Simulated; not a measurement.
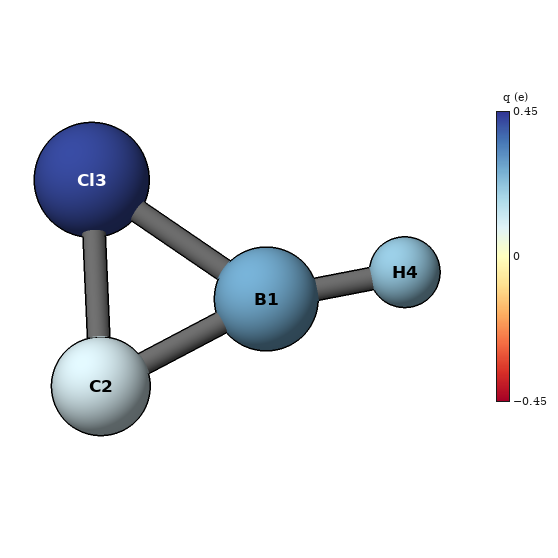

Atoms are coloured by their Mulliken charges. The species has charge +1 and is a spin singlet. The geometry was computed by an optimisation with PBE0-D4/def2-TZVP. No frequency run is at hand to confirm it as a minimum. Method: RKS PBE0-D4/def2-TZVP.

List the Mulliken charges.

| atom | value (e) |
| --- | --- |
| B1 | 0.27 |
| C2 | 0.10 |
| Cl3 | 0.42 |
| H4 | 0.21 |

Mulliken values depend strongly on the basis set and can even reverse the polarity of a bond.

Cost: the PBE0-D4/def2-TZVP run behind this (4 atoms in its input) needed 8.5 s of wall time on 2 threads of Arm Neoverse V1. The host was shared with other jobs. The program was a development build.
